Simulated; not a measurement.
# SiC/AlN/ZrN: a contact from a semiconductor to a metal, part 5 of 6

Aim: where the metal's Fermi level sits in the semiconductor's gap in SiC/AlN/ZrN, and what the stack passes. The semiconductor is SiC zinc blende(111), undoped, with its far face capped by hydrogen, and the metal is ZrN rock salt(111), with AlN wurtzite(0001) between them (whole bilayers). After relaxation the nearest pair at the metal is Zr–Al at 3.04 Å, at a slant. The common net has a side of 3.114 Å, which strains the semiconductor by +0.5 %, the layer between by -0.5 % and the metal by -4.3 %, against typed lattice constants near PBE's. The first steps treat the bulk crystals alone.

PBE DFT, plane waves, PAW files (the session's first sound run).

So far, transmission at the Fermi level (a spin, zone mean): step 5 (T(E) from the semiconductor into the metal, atomic planes …) 1.0e-4. Also channels of the lower lead: step 5 0.0278.

## (6) The contact's transmission, atomic planes in the barrier 8, gap between the electrodes 12.57 Å

Level of this step: PBE DFT, plane waves, PAW files; ballistic transmission by layer matching between semi-infinite leads.

System of this step: SiC/AlN/ZrN. The cell holds 36 atoms: 7 C, 7 Si, 10 N, 4 Al, 7 Zr and 1 H. Its edges and angles: a = 3.114 Å, b = 3.114 Å, c = 59.869 Å, α = 90.0°, β = 90.0°, γ = 120.0°. Regions: left electrode, 14 atoms (7 C and 7 Si); barrier, 8 atoms (4 N and 4 Al); right electrode, 13 atoms (7 Zr and 6 N). Vacuum lies along c.

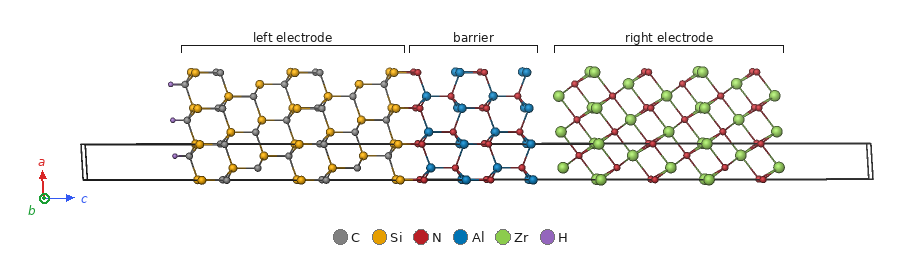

The cell of this step (carbon grey, silicon orange, nitrogen red, aluminium blue, zirconium green, hydrogen purple). Bonds to atoms that aren't drawn are left out. 3×1×1 cells are drawn. Some periodic images of atoms are drawn too.

A thicker layer between them.

File input.yaml:

```yaml
crystal:
  lattice:
    - [3.114, 0.0, 0.0]
    - [-1.557, 2.6968031074, 0.0]
    - [0.0, 0.0, 59.8689243021]
  atoms:
    - { symbol: C, position: [0.66666667, 0.33333333, 0.135295566] }
    - { symbol: Si, position: [0.0, 0.0, 0.1457947573] }
    - { symbol: C, position: [0.0, 0.0, 0.177486806] }
    - { symbol: Si, position: [0.33333333, 0.66666667, 0.1879859973] }
    - { symbol: C, position: [0.33333333, 0.66666667, 0.2196780461] }
    - { symbol: Si, position: [0.66666667, 0.33333333, 0.2301772374] }
    - { symbol: C, position: [0.66666667, 0.33333333, 0.2618692861] }
    - { symbol: Si, position: [0.0, 0.0, 0.2723684774] }
    - { symbol: C, position: [0.0, 0.0, 0.3040605262] }
    - { symbol: Si, position: [0.33333333, 0.66666667, 0.3145597174] }
    - { symbol: C, position: [0.33333333, 0.66666667, 0.3462517662] }
    - { symbol: Si, position: [0.66666667, 0.33333333, 0.3567509575] }
    - { symbol: C, position: [0.66666667, 0.33333333, 0.3887266067] }
    - { symbol: Si, position: [0.0, 0.0, 0.398380539] }
    - { symbol: "N", position: [0.0, 0.0, 0.4287293808] }
    - { symbol: Al, position: [0.33333333, 0.66666667, 0.4398380668] }
    - { symbol: "N", position: [0.33333333, 0.66666667, 0.4710844494] }
    - { symbol: Al, position: [0.0, 0.0, 0.482277306] }
    - { symbol: "N", position: [0.0, 0.0, 0.5135198747] }
    - { symbol: Al, position: [0.33333333, 0.66666667, 0.5246903608] }
    - { symbol: "N", position: [0.33333333, 0.66666667, 0.5559142913] }
    - { symbol: Al, position: [0.0, 0.0, 0.56742715] }
    - { symbol: Zr, position: [0.33333333, 0.66666667, 0.6082805094] }
    - { symbol: "N", position: [0.66666667, 0.33333333, 0.6312619672] }
    - { symbol: Zr, position: [0.0, 0.0, 0.6537632398] }
    - { symbol: "N", position: [0.33333333, 0.66666667, 0.6766947064] }
    - { symbol: Zr, position: [0.66666667, 0.33333333, 0.699626173] }
    - { symbol: "N", position: [0.0, 0.0, 0.7225576396] }
    - { symbol: Zr, position: [0.33333333, 0.66666667, 0.7454891063] }
    - { symbol: "N", position: [0.66666667, 0.33333333, 0.7684205729] }
    - { symbol: Zr, position: [0.0, 0.0, 0.7913520395] }
    - { symbol: "N", position: [0.33333333, 0.66666667, 0.8142835061] }
    - { symbol: Zr, position: [0.66666667, 0.33333333, 0.8372149727] }
    - { symbol: "N", position: [0.0, 0.0, 0.8601464393] }
    - { symbol: Zr, position: [0.33333333, 0.66666667, 0.8830779059] }
    - { symbol: H, position: [0.66666667, 0.33333333, 0.1169220941] }
kpoints:
  mp_grid: { grid: [12, 12, 1] }
scf:
  occupations: { method: fermi_dirac, width: 0.1 }
  max_iter: 150
hamiltonian:
  xc: pbe
efield:
  axis: 3
  dipole_correction: true
output:
  transmission:
    kmesh: [18, 18]
    e_range: [-2.5, 2.5]
    de: 0.05
    leads: [[5, 7], [28, 30]]
  dos: { projected: true, e_range: [-6, 5], de: 0.05 }
  write_potential: true
  write_density: true
  volumetric_format: npy
```

On the command line:

```sh
$ dft run input.yaml --threads 4 --pin off --max-ram 16384MiB --backend cpu --events-out ev --progress --plain --runs-dir out
```

Numbers of over 12 decimals in the logs are rounded to 6 here.

The log of the run:

```text
[...]
Crystal: 36 atoms, lattice volume = 502.770 Å³
Basis set: ecut = 420 eV, 9765 PW (Γ)
Bands: 138, of which v1, the nominal top of the filled ones, is band 102 counted from 1 (101 counted from 0)
Symmetry: 6 space group operations
[...]
k-points: 19 of 144 (time reversal used)
[...]
SCF iter   1: F=—  HF=-41533.450350 eV  |F-HF|=—  |Δ(HF+E_count)|=         —  Δρ=1.05e-2  dr2=9.53e1  ethr=1.77e-3  p=-0.056 e·Å  D=-2.00e-2 V/Å  ΔV_dip=1.20 eV  dr2_dipole=4.63e1  V_vac-E_F(+/−)=5.14/4.06 eV  ⟨swp⟩=8.9  Hψ=13524  notcnv=0  defer=183
[...]
SCF iter  14: F=-41532.511390 eV  HF=-41532.511390 eV  |F-HF|=5.86e-8  |Δ(HF+E_count)|=   7.55e-8  Δρ=1.78e-6  dr2=5.41e-8  ethr=4.93e-11  p=-0.079 e·Å  D=-2.85e-2 V/Å  ΔV_dip=1.70 eV  dr2_dipole=1.67e-8  V_vac-E_F(+/−)=4.42/2.76 eV  ⟨swp⟩=22.7  Hψ=14344  notcnv=0
[...]
SCF 1 converged in 14 iterations: F = -41532.511390 eV  dr2 = 5.41e-8
[...]
transmission: 201 of 1998 steps passed
transmission: 402 of 1998 steps passed
[...]
transmission: 1998 of 1998 steps passed
[...]
SCF converged after 14 iterations
Free energy (F): -41532.511390 eV
[...]
Internal energy: -41532.300520 eV  (E = F + TS)
E sigma→0 (E₀):  -41532.405955 eV
Entropy (-TS):   -0.210871 eV (-5.858 meV/atom)
Fermi energy:    9.913872 eV
Dipole field:    D = -0.028348 V/Å  (p = -0.078764 e·Å, saw-weighted, corrected)
Work function:   Φ+ = 4.4127 eV (in doubt: plateau slope 3.2e-1 eV/Å)   Φ− = 2.7674 eV
[...]
--- Band table (eV; the first three rows and the last of 19) ---
  k-point 0: bands = [... 98 lower, 9.1398, 9.4387, 9.8415, 9.9396, 9.9396, 10.2972, 10.2972, 10.4268, ... 32 higher]
  k-point 1: bands = [... 98 lower, 9.1947, 9.4488, 9.6128, 9.9389, 10.1239, 10.1741, 10.4499, 10.4553, ... 32 higher]
  k-point 2: bands = [... 98 lower, 8.7615, 9.1256, 9.5763, 9.8881, 10.1435, 10.5504, 10.6574, 10.6659, ... 32 higher]
  k-point 18: bands = [... 98 lower, 9.7262, 9.8867, 10.9017, 10.9328, 10.9409, 11.0714, 11.5416, 11.5629, ... 32 higher]
--- Transmission ---
  basis      : 73 plane waves across, 54 finite elements along
  points     : 37, standing for a mesh of 18 x 18
[...]
channels       : 2.777778e-2 a spin
[...]
slowest decay  : 0.0716 /Å at (0.4444, 0.0556)
[...]
channels       : 1.203704e0 a spin
[...]
slowest decay  : 0.0175 /Å at (0.2778, 0.2778)
  junction   : crystal 0 to crystal 1, 16.94 to 44.46 Å
    transmission   : 4.743842e-6 a spin
[...]
```

Wall time 2.7 min (4 threads of Arm Neoverse V2, shared host); peak memory 2.6 GiB; 10 min of CPU time.

Numbers from this step:

| Item | Value |
| --- | --- |
| free energy | -41532.5114 eV |
| Fermi energy | 9.914 eV |
| transmission at the Fermi level (a spin, zone mean) | 4.74e-6 |
| potential step in the lower lead | 124.7 meV |
| potential step in the upper lead | 42.1 meV |

One spin. Transmission, zone mean against energy, zero at the Fermi level:

```
energy (eV)  transmission, zone mean
    -2.5000                   3.0e-6
    -2.2500                   1.9e-6
    -2.0000                   2.4e-6
    -1.7500                        0
    -1.5000                        0
    -1.2500                        0
    -1.0000                        0
    -0.7500                        0
    -0.5000                        0
    -0.2500                        0
     0.0000                   4.7e-6
     0.2500                   3.7e-5
     0.5000                   1.5e-4
     0.7500                   4.6e-4
     1.0000                  0.00161
     1.2500                  0.00578
     1.5000                   0.0167
     1.7500                   0.0248
     2.0000                   0.0449
     2.2000                   0.0993
     2.2500                   0.0793
     2.5000                    0.121
```

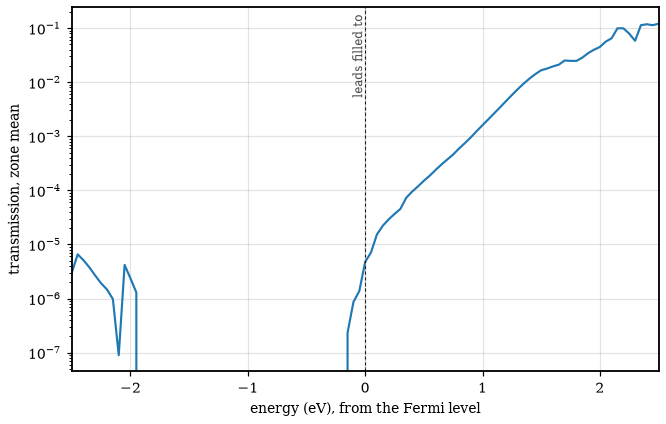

Transmission, zone mean against energy.

One spin. The open channels, zone mean by energy, zero at the Fermi level:

```
energy (eV)  lower lead  upper lead
    -2.5000       0.972       0.194
    -2.2500       0.657       0.287
    -2.0000       0.435       0.417
    -1.7500       0.194       0.454
    -1.5000     0.00309       0.583
    -1.2500           0       0.694
    -1.0000           0       0.772
    -0.7500           0       0.957
    -0.5000           0        1.03
    -0.2500           0        1.05
     0.0000      0.0278        1.20
     0.2500      0.0648        1.37
     0.5000       0.139         1.5
     0.7500       0.176        1.61
     1.0000       0.306        1.59
     1.2500       0.343        1.72
     1.5000       0.472        1.81
     1.7500       0.528        1.65
     2.0000       0.602        1.80
     2.2500        0.75        2.02
     2.5000       0.898        1.87
```

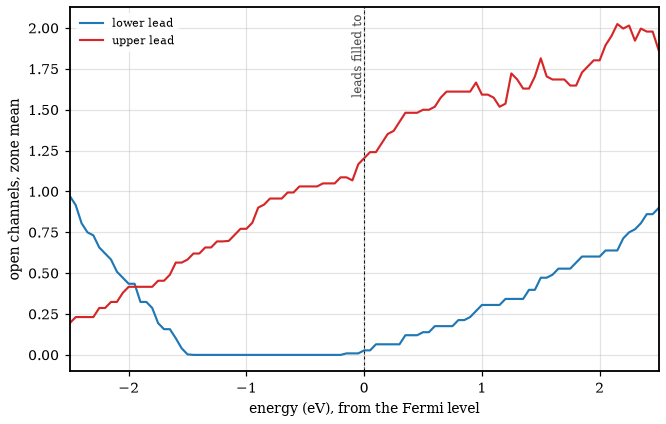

Open channels, zone mean against energy.

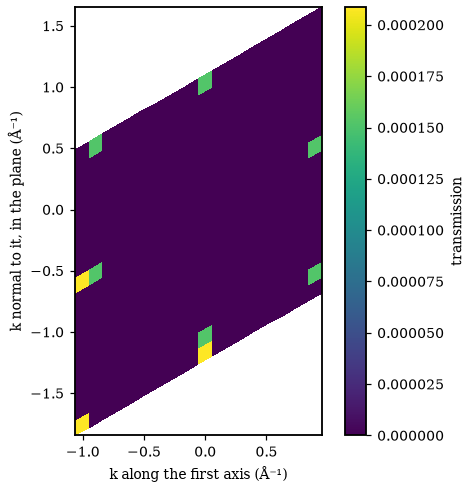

Transmission over k1 and k2. At 0.0000 eV from the Fermi level.

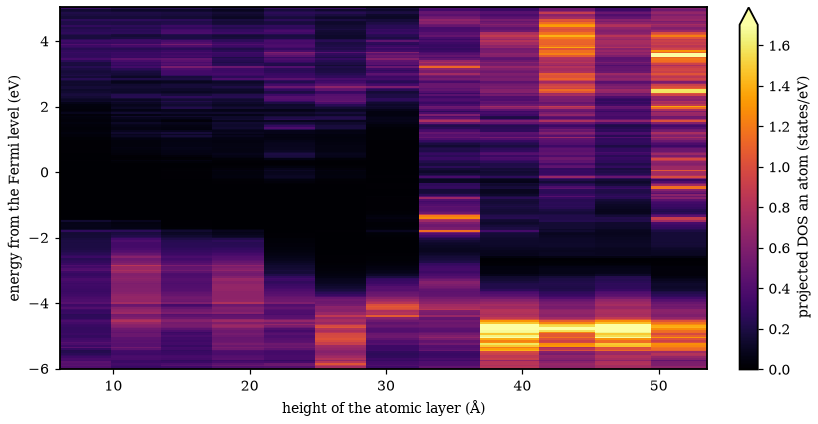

Projected DOS an atom over height of the atomic layer and energy from the Fermi level. Layers: H C Si C Si C Si C Si C Si C Si C Si N Al N Al N Al N Al Zr N Zr N Zr N Zr N Zr N Zr N Zr; projections on atoms miss part of the total, and the computed bands can run out at the top of the range; a column is the mean of 3 neighbouring layers, the last of those left over.

The semiconductor's channels close between -1.50 and -0.15 eV. In the worse lead the potential repeats within 125 meV, which the program flags as too much for a lead, so a field runs through the lead, as a polar stacking gives, or the lead is short. At one or more of this run's solves the program warned of density in the dipole ramp over its bound, where dipole, forces and levels can be off.

## (7) T(E) from the semiconductor into the metal, atomic planes in the barrier 12, gap between the electrodes 17.65 Å

System of this step: SiC/AlN/ZrN. The cell holds 40 atoms: 7 C, 7 Si, 12 N, 6 Al, 7 Zr and 1 H. Cell: a = 3.114 Å, b = 3.114 Å, c = 64.948 Å, α = 90.0°, β = 90.0°, γ = 120.0°. Regions: left electrode, 14 atoms (7 C and 7 Si); barrier, 12 atoms (6 N and 6 Al); right electrode, 13 atoms (7 Zr and 6 N). Vacuum lies along c.

A thicker layer between them.

File input.yaml:

```yaml
crystal:
  lattice:
    - [3.114, 0.0, 0.0]
    - [-1.557, 2.6968031074, 0.0]
    - [0.0, 0.0, 64.9475956828]
  atoms:
    - { symbol: C, position: [0.66666667, 0.33333333, 0.1247159331] }
    - { symbol: Si, position: [0.0, 0.0, 0.1343941249] }
    - { symbol: C, position: [0.0, 0.0, 0.163607968] }
    - { symbol: Si, position: [0.33333333, 0.66666667, 0.1732861598] }
    - { symbol: C, position: [0.33333333, 0.66666667, 0.2025000029] }
    - { symbol: Si, position: [0.66666667, 0.33333333, 0.2121781947] }
    - { symbol: C, position: [0.66666667, 0.33333333, 0.2413920377] }
    - { symbol: Si, position: [0.0, 0.0, 0.2510702295] }
    - { symbol: C, position: [0.0, 0.0, 0.2802840726] }
    - { symbol: Si, position: [0.33333333, 0.66666667, 0.2899622644] }
    - { symbol: C, position: [0.33333333, 0.66666667, 0.3191761075] }
    - { symbol: Si, position: [0.66666667, 0.33333333, 0.3288542993] }
    - { symbol: C, position: [0.66666667, 0.33333333, 0.3583295663] }
    - { symbol: Si, position: [0.0, 0.0, 0.3672285954] }
    - { symbol: "N", position: [0.0, 0.0, 0.3952042654] }
    - { symbol: Al, position: [0.33333333, 0.66666667, 0.4054442916] }
    - { symbol: "N", position: [0.33333333, 0.66666667, 0.4342473181] }
    - { symbol: Al, position: [0.0, 0.0, 0.444564933] }
    - { symbol: "N", position: [0.0, 0.0, 0.4733644438] }
    - { symbol: Al, position: [0.33333333, 0.66666667, 0.4836614376] }
    - { symbol: "N", position: [0.33333333, 0.66666667, 0.5124437675] }
    - { symbol: Al, position: [0.0, 0.0, 0.5227613824] }
    - { symbol: "N", position: [0.0, 0.0, 0.5515608932] }
    - { symbol: Al, position: [0.33333333, 0.66666667, 0.561857887] }
    - { symbol: "N", position: [0.33333333, 0.66666667, 0.5906402169] }
    - { symbol: Al, position: [0.0, 0.0, 0.601252811] }
    - { symbol: Zr, position: [0.33333333, 0.66666667, 0.6389115827] }
    - { symbol: "N", position: [0.66666667, 0.33333333, 0.6600959721] }
    - { symbol: Zr, position: [0.0, 0.0, 0.6808377251] }
    - { symbol: "N", position: [0.33333333, 0.66666667, 0.7019760325] }
    - { symbol: Zr, position: [0.66666667, 0.33333333, 0.7231143398] }
    - { symbol: "N", position: [0.0, 0.0, 0.7442526471] }
    - { symbol: Zr, position: [0.33333333, 0.66666667, 0.7653909545] }
    - { symbol: "N", position: [0.66666667, 0.33333333, 0.7865292618] }
    - { symbol: Zr, position: [0.0, 0.0, 0.8076675692] }
    - { symbol: "N", position: [0.33333333, 0.66666667, 0.8288058765] }
    - { symbol: Zr, position: [0.66666667, 0.33333333, 0.8499441838] }
    - { symbol: "N", position: [0.0, 0.0, 0.8710824912] }
    - { symbol: Zr, position: [0.33333333, 0.66666667, 0.8922207985] }
    - { symbol: H, position: [0.66666667, 0.33333333, 0.1077792015] }
kpoints:
  mp_grid: { grid: [12, 12, 1] }
scf:
  occupations: { method: fermi_dirac, width: 0.1 }
  max_iter: 150
hamiltonian:
  xc: pbe
efield:
  axis: 3
  dipole_correction: true
output:
  transmission:
    kmesh: [18, 18]
    e_range: [-2.5, 2.5]
    de: 0.05
    leads: [[5, 7], [32, 34]]
  dos: { projected: true, e_range: [-6, 5], de: 0.05 }
  write_potential: true
  write_density: true
  volumetric_format: npy
```

The log of the run:

```text
[...]
Crystal: 40 atoms, lattice volume = 545.420 Å³
Basis set: ecut = 420 eV, 10585 PW (Γ)
Bands: 150, of which v1, the nominal top of the filled ones, is band 110 counted from 1 (109 counted from 0)
Symmetry: 6 space group operations
[...]
k-points: 19 of 144 (time reversal used)
[...]
points     : 37, standing for a mesh of 18 x 18
[...]
channels       : 2.777778e-2 a spin
[...]
slowest decay  : 0.0724 /Å at (0.4444, 0.0556)
[...]
channels       : 1.203704e0 a spin
[...]
slowest decay  : 0.0179 /Å at (0.2778, 0.2778)
  junction   : crystal 0 to crystal 1, 16.94 to 49.54 Å
    transmission   : 2.438270e-7 a spin
[...]
[key lines of the parts left out:]
SCF converged after 15 iterations
Free energy (F): -43380.954311 eV
Fermi energy:    9.918403 eV
Dipole field:    D = -0.026036 V/Å  (p = -0.078478 e·Å, saw-weighted, corrected)
Work function:   Φ+ = 4.3824 eV (in doubt: plateau slope 4.8e-1 eV/Å)   Φ− = 2.7702 eV
```

The job ended after 3.1 min (4 threads; peak memory 3 GiB).

One spin. Table of transmission, zone mean by energy, zero at the Fermi level:

```
energy (eV)  transmission, zone mean
    -2.5000                   4.3e-8
    -2.2500                   1.8e-8
    -2.0000                   4.0e-8
    -1.7500                        0
    -1.5000                        0
    -1.2500                        0
    -1.0000                        0
    -0.7500                        0
    -0.5000                        0
    -0.2500                        0
     0.0000                   2.4e-7
     0.2500                   1.6e-6
     0.5000                   6.0e-6
     0.7500                   2.2e-5
     1.0000                   9.5e-5
     1.2500                   4.9e-4
     1.5000                  0.00284
     1.6500                  0.00912
     1.7500                  0.00595
     2.0000                   0.0256
     2.1500                   0.0490
     2.2500                   0.0206
     2.5000                   0.0351
```

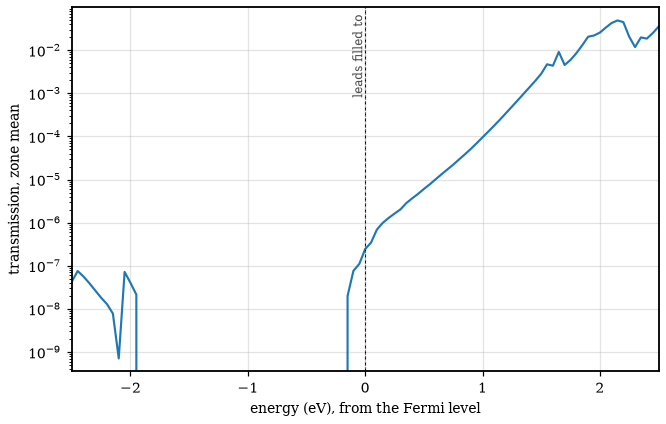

Transmission, zone mean against energy.

The semiconductor's channels close between -1.50 and -0.15 eV. In the worse lead the potential repeats within 124 meV, which the program flags as too much for a lead, so a field runs through the lead, as a polar stacking gives, or the lead is short. At one or more of this run's solves the program warned of density in the dipole ramp over its bound, where dipole, forces and levels can be off.

## (8) Comparing the runs

Times are for 4 threads of Arm Neoverse V2, shared host. The runs compared:

```
no.  gap between the electrodes (Å)  potential step in the lower lead (meV)     time  memory (GiB)
  1                            7.49                                   126.7  2.4 min           2.3
  2                           12.57                                   124.7  2.7 min           2.6
  3                           17.65                                   123.7  3.1 min           3.0
```

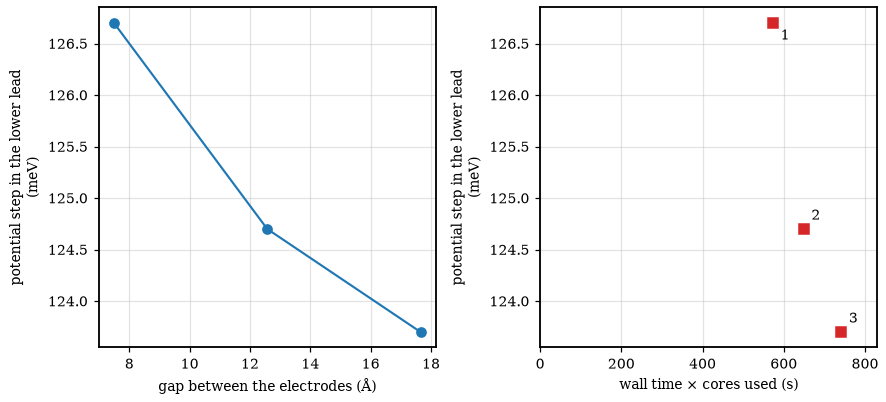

The series as plots; the last panel sets the first result against cost, with the runs numbered as in the table.

The runs together. The transmission, zone mean by energy, zero at the Fermi level:

```
energy (eV)     7.49    12.57    17.65
     -2.500   2.5e-4   3.0e-6   4.3e-8
     -2.000   6.6e-4   2.4e-6   4.0e-8
     -1.500        0        0        0
     -1.000        0        0        0
     -0.500        0        0        0
      0.000   1.0e-4   4.7e-6   2.4e-7
      0.500   7.3e-4   1.5e-4   6.0e-6
      1.000  0.00963  0.00161   9.5e-5
      1.500   0.0712   0.0167  0.00284
      1.700   0.0780   0.0252  0.00454
      2.000   0.0776   0.0449   0.0256
      2.150   0.0809   0.0993   0.0490
      2.200   0.0880   0.0993   0.0448
      2.400    0.143    0.118   0.0186
      2.500    0.141    0.121   0.0351
```

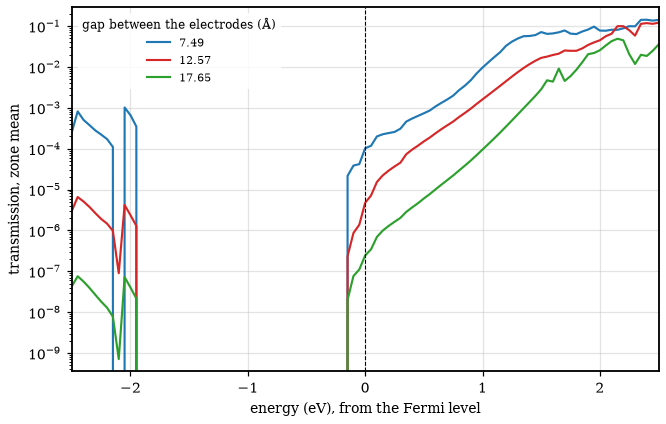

Transmission, zone mean, plotted against energy.

[end of part 5 of 6]

[Logs are printed without paths, hosts, clocks, repeated set-up lines and the standing remarks that a program may print on its own settings, such as how far it seeks lower states.]

[Hosts, paths, dates, database ids (printed as entryN), source tags and the programs' standing remarks are cut or masked in the printed files.]
